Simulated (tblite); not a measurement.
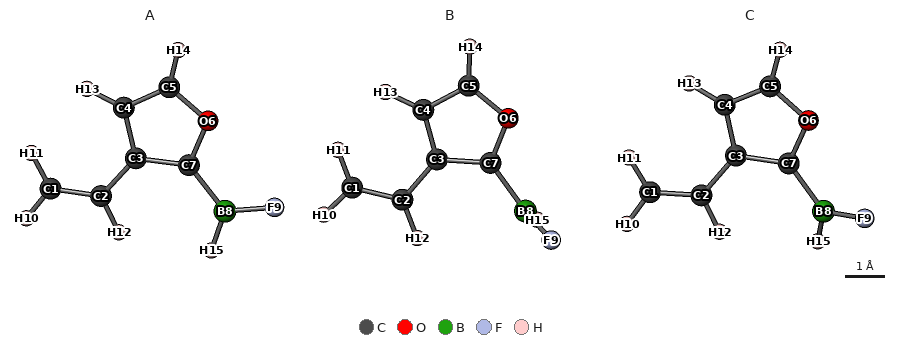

3 geometries from one relaxation of C6H6BFO, in shuffled order. The picture is a ball-and-stick view, seen at a tilt.

The calculation used GFN2-xTB geometry optimisation, gas phase in tblite 0.8.0. 

Question: Put them in the order of the run, from the start to the converged end.

Answer: B, C, A. They are steps 0, 27, 96, at +86.8 kJ/mol, +10.9 kJ/mol relative to the last. The largest moves after the best rigid fit, 1.26 Å, are those of F9 and H15. Largest moves by element: H 1.26 Å, F 1.25 Å, C 0.15 Å, O 0.12 Å, B 0.07 Å. Some distances before and after: B8–F9 1.465 → 1.321 Å, C7–B8 1.564 → 1.531 Å, O6–C7 1.331 → 1.363 Å, C3–C4 1.391 → 1.417 Å. Bond angles that change, for instance: O6–C5–H14 127.2° → 117.5°, C4–C5–H14 123.0° → 131.2°, C1–C2–C3 117.2° → 124.7°. Groups turn about C7–B8 by about 70°. Over 96 geometry steps the energy falls by 86.8 kJ/mol.

Time and hardware: the GFN2-xTB geometry optimisation behind this (15 atoms in its input) took 0.58 s (wall time) on one thread of Arm Neoverse V1, with a peak memory of 0.18 GiB. The host was shared with other jobs.
